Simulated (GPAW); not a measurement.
**Settings that the conductance of a Zr chain with one S atom in line needs**

Wanted: a convergence study of zero-bias transport through a Zr chain with one S atom in line, with run times.

Program: GPAW 26.7.0. Level of theory: GPAW LCAO, PAW setups; Landauer transmission from Green's functions with principal layers (ASE), zero bias. Results are calculated unless marked as measured.

**1. Set-up**

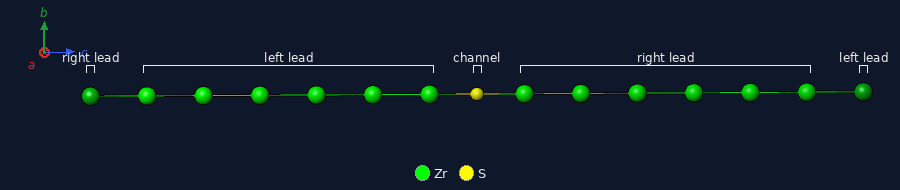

Start, viewed from the side, with the c axis across the page; zirconium green, sulfur yellow. Some periodic images of atoms are drawn too.

The cell holds 13 atoms: 12 Zr and 1 S. Cell: a = 9.000 Å, b = 9.000 Å, c = 32.975 Å, α = 90.0°, β = 90.0°, γ = 90.0°. Regions: left lead, 6 atoms (6 Zr); channel, 1 atom (1 S); right lead, 6 atoms (6 Zr). Vacuum lies along a and b. The structure is stacked along c, and the current runs across the ab planes.

**2. Base settings**

All settings start at ordinary values; they are then varied in turn, with meshes following the cell where its length changes.

run.py reads:

```python
import json
import numpy as np
from ase import Atoms
from ase.transport.calculators import TransportCalculator
from gpaw import GPAW, FermiDirac
from gpaw.lcao.tools import get_lcao_hamiltonian
from scipy.linalg import eigh

# The junction with lead layers at both ends, along the third cell vector
device = Atoms(
    ['Zr', 'Zr', 'Zr', 'Zr', 'Zr', 'Zr', 'S', 'Zr', 'Zr', 'Zr', 'Zr', 'Zr', 'Zr'],
    positions=[
        [4.50000, 4.50000, 1.30000],
        [4.50000, 4.50000, 3.90000],
        [4.50000, 4.50000, 6.50000],
        [4.50000, 4.50000, 9.10000],
        [4.50000, 4.50000, 11.70000],
        [4.50000, 4.50000, 14.30000],
        [4.50000, 4.50000, 16.48750],
        [4.50000, 4.50000, 18.67500],
        [4.50000, 4.50000, 21.27500],
        [4.50000, 4.50000, 23.87500],
        [4.50000, 4.50000, 26.47500],
        [4.50000, 4.50000, 29.07500],
        [4.50000, 4.50000, 31.67500]],
    cell=[[9.0, 0.0, 0.0], [0.0, 9.0, 0.0], [0.0, 0.0, 32.975]],
    pbc=True)

# One principal layer of the lead: the first 4 atoms of the device
lead = Atoms(
    ['Zr', 'Zr', 'Zr', 'Zr'],
    positions=[
        [4.50000, 4.50000, 1.30000],
        [4.50000, 4.50000, 3.90000],
        [4.50000, 4.50000, 6.50000],
        [4.50000, 4.50000, 9.10000]],
    cell=[[9.0, 0.0, 0.0], [0.0, 9.0, 0.0], [0.0, 0.0, 10.4]],
    pbc=True)

settings = dict(mode='lcao', basis='dzp', xc='LDA', h=0.2,
                occupations=FermiDirac(0.1), maxiter=250,
                mixer=dict(beta=0.1, nmaxold=8, weight=100.0),
                convergence=dict(density=0.0001))
energies = np.arange(-2, 2 + 1e-9, 0.05)
eta = 0.0001
n1, n2 = 1, 1
# k and -k transmit alike, so half of the mesh across the current serves
mesh = [(i, j) for i in range(n1) for j in range(n2) if (i, j) <= (-i % n1, -j % n2)]
weights = np.array([1 if (i, j) == (-i % n1, -j % n2) else 2 for i, j in mesh]) / (n1 * n2)

# [... helper functions left out ...]
fermi_lead = ground_state(lead, (1, 1, 11), 'lead.txt')
fermi_device = ground_state(device, (1, 1, 3), 'device.txt')
# [... loop over the mesh left out, but for ...]
        # Shift the lead onto the potential of the device's first layer
        shift = ((H[:, 0, 0] - H0[:, 0, 0]) / S0[0, 0]).real.mean()
# [...]
kT = 8.617333e-5 * 77
bias = [0.1, 0.2, 0.5, 1.0, 1.5, 2.0]
# [... integrals and printing left out ...]
```

The run is started by

```sh
$ OMP_NUM_THREADS=1 OPENBLAS_NUM_THREADS=2 python run.py
```

What it wrote:

```text
basis functions: device 361, principal layer 116
Fermi level: lead -2.0004 eV, device -2.0679 eV; lead shifted by 0.0052 eV
largest coupling past the next layer 9.77e-06 eV, largest misfit of the first layer 0.024 eV
  E-E_F (eV)   T (one spin)  [channel counts left out]
    -2.000    1.2555e-01
    -1.950    1.3269e-01
    -1.900    1.3885e-01
    -1.850    1.4386e-01
    -1.800    1.4756e-01
    -1.750    1.5056e-01
    -1.700    1.5049e-01
    -1.650    1.4947e-01
    -1.600    1.4675e-01
    -1.550    1.4233e-01
    -1.500    2.3105e-01
    -1.450    4.2147e-01
    -1.400    5.4943e-01
    -1.350    6.6678e-01
    -1.300    7.7997e-01
    -1.250    8.8585e-01
[...]
1.650    6.2630e-01
     1.700    6.1523e-01
     1.750    6.0295e-01
     1.800    5.8960e-01
     1.850    5.7584e-01
     1.900    5.6195e-01
     1.950    5.4682e-01
     2.000    5.3036e-01
conductance at 77 K: 2.1059 G0 a cell; thermopower -0.3409 uV/K
current from the zero-bias T(E) at 0.1 V: 16.368 uA
current from the zero-bias T(E) at 0.2 V: 32.881 uA
current from the zero-bias T(E) at 0.5 V: 82.889 uA
current from the zero-bias T(E) at 1.0 V: 163.76 uA
current from the zero-bias T(E) at 1.5 V: 239.3 uA
current from the zero-bias T(E) at 2.0 V: 304.25 uA
```

The job ended after 97 s (2 threads of Intel Xeon 6975P-C (Granite Rapids), shared host; peak memory 1.3 GiB).

This step gave:

```yaml
conductance: 2.106 G₀
largest_coupling_past_the_next_principal_layer: 9.77e-6 eV
largest_misfit_of_the_first_principal_layer: 0.02450 eV
shift_that_aligns_the_lead: 0.005244 eV
basis_functions_of_the_junction: 361
basis_functions_of_a_principal_layer: 116
transmission_at_the_fermi_level_one_spin: 2.102
```

One spin. The transmission, zone mean by energy, zero at the Fermi level:

| energy (eV) | transmission, zone mean |
| --- | --- |
| -2.0000 | 0.126 |
| -1.7500 | 0.151 |
| -1.5000 | 0.231 |
| -1.2500 | 0.886 |
| -1.0000 | 1.36 |
| -0.7500 | 1.81 |
| -0.5000 | 1.98 |
| -0.2500 | 2.07 |
| 0.0000 | 2.10 |
| 0.2000 | 2.23 |
| 0.2500 | 2.21 |
| 0.5000 | 2.08 |
| 0.7500 | 1.90 |
| 1.0000 | 1.52 |
| 1.2500 | 0.690 |
| 1.5000 | 0.654 |
| 1.7500 | 0.603 |
| 2.0000 | 0.530 |

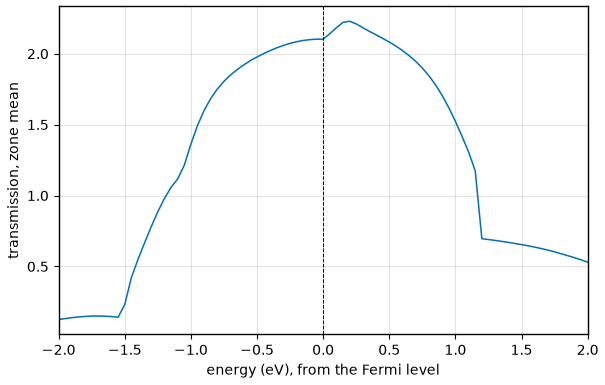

Transmission, zone mean, plotted against energy.

Not self-consistent under bias; the bias window is split evenly. Table of current through one cell, from the zero-bias transmission by bias:

| bias (V) | current through one cell, from the zero-bias transmission (μA) |
| --- | --- |
| 0.100 | 16.4 |
| 0.200 | 32.9 |
| 0.500 | 82.9 |
| 1.000 | 164 |
| 1.500 | 239 |
| 2.000 | 304 |

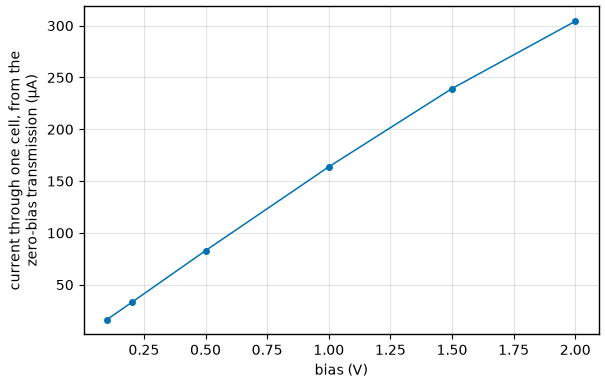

Current through one cell, from the zero-bias transmission against bias.

Couplings past the next layer reach 9.8e-6 eV, small enough to drop; the matrix elements of the cell's first layer differ from the bulk lead's by up to 0.024 eV. That layer keeps its own values in the calculation, and only beyond it is the lead taken as perfect. The Fermi levels of lead and junction count from different zeros of potential, one for each periodic cell; with both set to zero, the small remaining shift is what aligns them. By hand: G = 2.106 × 77.48 μS = 163 μS, a resistance of 6.13 kΩ; at 0.1 V a linear junction would pass 16.3 μA, and the integral over the bias window gives 16.4 μA.

**3. Periods in a principal layer**

A principal layer must be long enough that orbitals couple only to the neighbouring layers.

run.py: that of step 2 with these lines changed.

```diff
@@ -28,11 +28,9 @@
 
-# One principal layer of the lead: the first 4 atoms of the device
+# One principal layer of the lead: the first 2 atoms of the device
 lead = Atoms(
-    ['Zr', 'Zr', 'Zr', 'Zr'],
+    ['Zr', 'Zr'],
     positions=[
         [4.50000, 4.50000, 1.30000],
-        [4.50000, 4.50000, 3.90000],
-        [4.50000, 4.50000, 6.50000],
-        [4.50000, 4.50000, 9.10000]],
-    cell=[[9.0, 0.0, 0.0], [0.0, 9.0, 0.0], [0.0, 0.0, 10.4]],
+        [4.50000, 4.50000, 3.90000]],
+    cell=[[9.0, 0.0, 0.0], [0.0, 9.0, 0.0], [0.0, 0.0, 5.2]],
     pbc=True)
@@ -51,3 +49,3 @@
 # [... helper functions left out ...]
-fermi_lead = ground_state(lead, (1, 1, 11), 'lead.txt')
+fermi_lead = ground_state(lead, (1, 1, 22), 'lead.txt')
 fermi_device = ground_state(device, (1, 1, 3), 'device.txt')
```

What it wrote:

```text
basis functions: device 361, principal layer 58
Fermi level: lead -2.0003 eV, device -2.0679 eV; lead shifted by 0.0056 eV
largest coupling past the next layer 7.42e-01 eV, largest misfit of the first layer 0.020 eV
  E-E_F (eV)   T (one spin)  [channel counts left out]
    -2.000    1.2801e-06
    -1.950    7.6093e-02
    -1.900    1.3565e-01
    -1.850    1.6455e-01
    -1.800    1.7916e-01
    -1.750    1.8545e-01
    -1.700    1.8607e-01
    -1.650    1.8232e-01
    -1.600    1.7499e-01
    -1.550    1.6467e-01
    -1.500    2.5402e-01
    -1.450    4.2486e-01
    -1.400    5.4404e-01
    -1.350    6.5423e-01
    -1.300    7.6171e-01
    -1.250    8.6366e-01
[...]
1.650    6.7660e-01
     1.700    7.0134e-01
     1.750    8.0132e-01
     1.800    1.1113e-01
     1.850    4.6952e-01
     1.900    5.1336e-01
     1.950    5.2024e-01
     2.000    5.1178e-01
conductance at 77 K: 1.9113 G0 a cell; thermopower -2.125 uV/K
current from the zero-bias T(E) at 0.1 V: 14.805 uA
current from the zero-bias T(E) at 0.2 V: 29.51 uA
current from the zero-bias T(E) at 0.5 V: 83.644 uA
current from the zero-bias T(E) at 1.0 V: 166.82 uA
current from the zero-bias T(E) at 1.5 V: 235.97 uA
current from the zero-bias T(E) at 2.0 V: 300.13 uA
```

Run time: 99 s. Hardware: 2 threads; peak memory 1.2 GiB.

This step gave:

- conductance: 1.911 G₀
- largest coupling past the next principal layer: 0.7417 eV
- largest misfit of the first principal layer: 0.01992 eV
- shift that aligns the lead: 0.005589 eV
- basis functions of a principal layer: 58
- transmission at the Fermi level (one spin): 1.911

One spin. Transmission, zone mean against energy, zero at the Fermi level:

| energy (eV) | transmission, zone mean |
| --- | --- |
| -2.0000 | 1.3e-6 |
| -1.7500 | 0.185 |
| -1.5000 | 0.254 |
| -1.2500 | 0.864 |
| -1.0000 | 1.37 |
| -0.7500 | 1.79 |
| -0.5000 | 2.01 |
| -0.2500 | 2.20 |
| -0.1500 | 2.38 |
| 0.0000 | 1.91 |
| 0.1500 | 2.80 |
| 0.2500 | 2.22 |
| 0.5000 | 2.31 |
| 0.7500 | 1.20 |
| 0.8500 | 1.96 |
| 1.0000 | 1.73 |
| 1.2500 | 0.714 |
| 1.5000 | 0.664 |
| 1.7500 | 0.801 |
| 2.0000 | 0.512 |

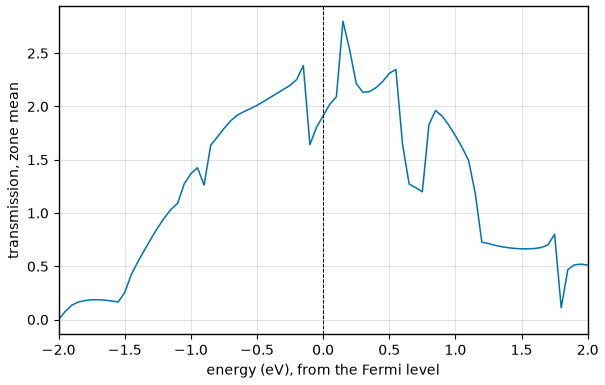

Transmission, zone mean against energy.

Not self-consistent under bias; the bias window is split evenly. Table of current through one cell, from the zero-bias transmission by bias:

| bias (V) | current through one cell, from the zero-bias transmission (μA) |
| --- | --- |
| 0.100 | 14.8 |
| 0.200 | 29.5 |
| 0.500 | 83.6 |
| 1.000 | 167 |
| 1.500 | 236 |
| 2.000 | 300 |

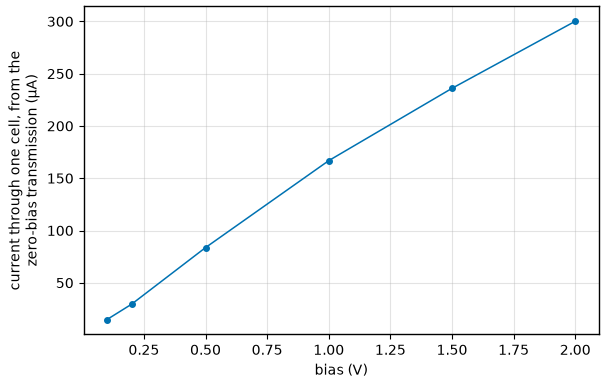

Current through one cell, from the zero-bias transmission against bias.

The conductance, 1.91 G₀, lies 9.2 % below that of the base run. Couplings past the next layer reach 0.74 eV, too large to drop without error; the matrix elements of the cell's first layer differ from the bulk lead's by up to 0.020 eV. That layer keeps its own values in the calculation, and only beyond it is the lead taken as perfect.

**4. Varying the periods in a principal layer**

run.py: that of step 3 with these lines changed.

```diff
@@ -28,9 +28,10 @@
 
-# One principal layer of the lead: the first 2 atoms of the device
+# One principal layer of the lead: the first 3 atoms of the device
 lead = Atoms(
-    ['Zr', 'Zr'],
+    ['Zr', 'Zr', 'Zr'],
     positions=[
         [4.50000, 4.50000, 1.30000],
-        [4.50000, 4.50000, 3.90000]],
-    cell=[[9.0, 0.0, 0.0], [0.0, 9.0, 0.0], [0.0, 0.0, 5.2]],
+        [4.50000, 4.50000, 3.90000],
+        [4.50000, 4.50000, 6.50000]],
+    cell=[[9.0, 0.0, 0.0], [0.0, 9.0, 0.0], [0.0, 0.0, 7.8]],
     pbc=True)
@@ -49,3 +50,3 @@
 # [... helper functions left out ...]
-fermi_lead = ground_state(lead, (1, 1, 22), 'lead.txt')
+fermi_lead = ground_state(lead, (1, 1, 15), 'lead.txt')
 fermi_device = ground_state(device, (1, 1, 3), 'device.txt')
```

What it wrote:

```text
basis functions: device 361, principal layer 87
Fermi level: lead -2.0006 eV, device -2.0679 eV; lead shifted by 0.0063 eV
largest coupling past the next layer 2.02e-02 eV, largest misfit of the first layer 0.018 eV
  E-E_F (eV)   T (one spin)  [channel counts left out]
    -2.000    1.7246e-01
    -1.950    1.7910e-01
    -1.900    1.8472e-01
    -1.850    1.8915e-01
    -1.800    1.9222e-01
    -1.750    1.9376e-01
    -1.700    1.9362e-01
    -1.650    1.9166e-01
    -1.600    1.8776e-01
    -1.550    1.8182e-01
    -1.500    2.6827e-01
    -1.450    4.5601e-01
    -1.400    5.7941e-01
    -1.350    6.8656e-01
    -1.300    7.2529e-01
    -1.250    9.5520e-01
[...]
1.650    6.7034e-01
     1.700    5.4741e-01
     1.750    6.1496e-01
     1.800    6.0752e-01
     1.850    5.9582e-01
     1.900    5.8280e-01
     1.950    5.6795e-01
     2.000    5.5140e-01
conductance at 77 K: 1.7615 G0 a cell; thermopower 1.695 uV/K
current from the zero-bias T(E) at 0.1 V: 15.15 uA
current from the zero-bias T(E) at 0.2 V: 32.483 uA
current from the zero-bias T(E) at 0.5 V: 83.469 uA
current from the zero-bias T(E) at 1.0 V: 165.27 uA
current from the zero-bias T(E) at 1.5 V: 242.38 uA
current from the zero-bias T(E) at 2.0 V: 308.98 uA
```

Run time: 100 s. Hardware: 2 threads; peak memory 1.2 GiB.

Numbers from this step:

- conductance: 1.761 G₀
- largest coupling past the next principal layer: 0.02018 eV
- largest misfit of the first principal layer: 0.01848 eV
- shift that aligns the lead: 0.006264 eV
- basis functions of a principal layer: 87
- transmission at the Fermi level (one spin): 1.663

One spin. The transmission, zone mean by energy, zero at the Fermi level:

| energy (eV) | transmission, zone mean |
| --- | --- |
| -2.0000 | 0.172 |
| -1.7500 | 0.194 |
| -1.5000 | 0.268 |
| -1.2500 | 0.955 |
| -1.0000 | 1.47 |
| -0.7500 | 1.83 |
| -0.5000 | 1.99 |
| -0.2500 | 2.09 |
| -0.0500 | 2.35 |
| 0.0000 | 1.66 |
| 0.1500 | 2.28 |
| 0.2500 | 2.25 |
| 0.5000 | 2.11 |
| 0.7500 | 1.94 |
| 1.0000 | 1.55 |
| 1.2500 | 0.720 |
| 1.5000 | 0.684 |
| 1.7500 | 0.615 |
| 2.0000 | 0.551 |

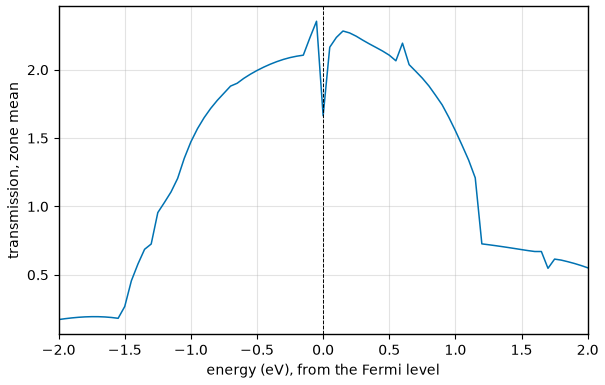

Transmission, zone mean, plotted against energy.

Not self-consistent under bias; the bias window is split evenly. The current through one cell, from the zero-bias transmission by bias:

| bias (V) | current through one cell, from the zero-bias transmission (μA) |
| --- | --- |
| 0.100 | 15.1 |
| 0.200 | 32.5 |
| 0.500 | 83.5 |
| 1.000 | 165 |
| 1.500 | 242 |
| 2.000 | 309 |

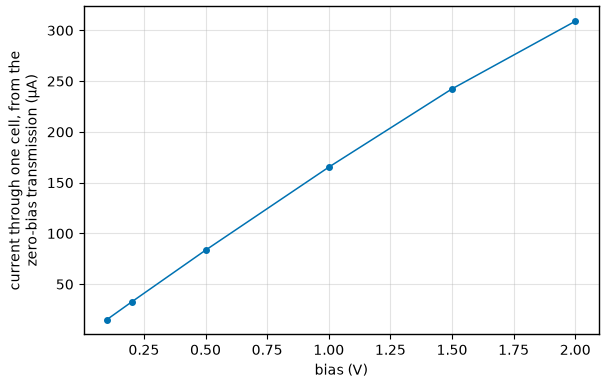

Current through one cell, from the zero-bias transmission, plotted against bias.

The conductance, 1.76 G₀, lies 16 % below that of the base run. Couplings past the next layer reach 0.020 eV, too large to drop without error; the matrix elements of the cell's first layer differ from the bulk lead's by up to 0.018 eV. That layer keeps its own values in the calculation, and only beyond it is the lead taken as perfect.

**5. Varying the periods in a principal layer**

run.py: that of step 4 with these lines changed.

```diff
@@ -28,5 +28,5 @@
 
-# One principal layer of the lead: the first 3 atoms of the device
+# One principal layer of the lead: the first 5 atoms of the device
 lead = Atoms(
-    ['Zr', 'Zr', 'Zr'],
+    ['Zr', 'Zr', 'Zr', 'Zr', 'Zr'],
     positions=[
@@ -34,4 +34,6 @@
         [4.50000, 4.50000, 3.90000],
-        [4.50000, 4.50000, 6.50000]],
-    cell=[[9.0, 0.0, 0.0], [0.0, 9.0, 0.0], [0.0, 0.0, 7.8]],
+        [4.50000, 4.50000, 6.50000],
+        [4.50000, 4.50000, 9.10000],
+        [4.50000, 4.50000, 11.70000]],
+    cell=[[9.0, 0.0, 0.0], [0.0, 9.0, 0.0], [0.0, 0.0, 13.0]],
     pbc=True)
@@ -50,3 +52,3 @@
 # [... helper functions left out ...]
-fermi_lead = ground_state(lead, (1, 1, 15), 'lead.txt')
+fermi_lead = ground_state(lead, (1, 1, 9), 'lead.txt')
 fermi_device = ground_state(device, (1, 1, 3), 'device.txt')
```

What it wrote:

```text
basis functions: device 361, principal layer 145
Fermi level: lead -2.0006 eV, device -2.0679 eV; lead shifted by 0.0066 eV
largest coupling past the next layer 2.22e-09 eV, largest misfit of the first layer 0.057 eV
  E-E_F (eV)   T (one spin)  [channel counts left out]
    -2.000    1.2490e-01
    -1.950    1.3261e-01
    -1.900    1.3882e-01
[...]
1.950    5.4701e-01
     2.000    5.3043e-01
conductance at 77 K: 2.1066 G0 a cell; thermopower -0.3636 uV/K
current from the zero-bias T(E) at 0.1 V: 16.376 uA
current from the zero-bias T(E) at 0.2 V: 32.895 uA
current from the zero-bias T(E) at 0.5 V: 82.911 uA
current from the zero-bias T(E) at 1.0 V: 163.78 uA
current from the zero-bias T(E) at 1.5 V: 239.3 uA
current from the zero-bias T(E) at 2.0 V: 304.26 uA
```

Elapsed: 1.8 min, on 2 threads; peak memory 1.3 GiB.

The conductance equals that of the base run to 0.2 %. Couplings past the next layer reach 2.2e-9 eV, small enough to drop; the matrix elements of the cell's first layer differ from the bulk lead's by up to 0.057 eV. That layer keeps its own values in the calculation, and only beyond it is the lead taken as perfect.

**6. Convergence in the periods in a principal layer**

The runs and the base run on one axis.

This step: convergence of the conductance (GPAW 26.7.0).

Conductance against periods in a principal layer:

| periods in a principal layer | conductance (G₀) |
| --- | --- |
| 2.00 | 1.91 |
| 3.00 | 1.76 |
| 4.00 | 2.11 |
| 5.00 | 2.11 |

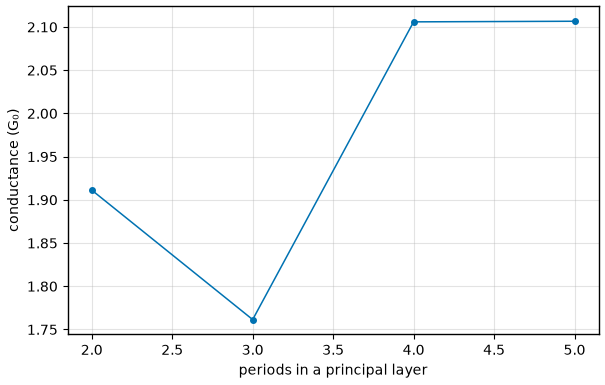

Conductance against periods in a principal layer.

[end of part 1 of 4]

[Logs are printed without paths, hosts, clocks, repeated set-up lines and the standing remarks that a program may print on its own settings, such as how far it seeks lower states.]

[Hosts, paths, dates, database ids (printed as entryN), source tags and the programs' standing remarks are cut or masked in the printed files.]
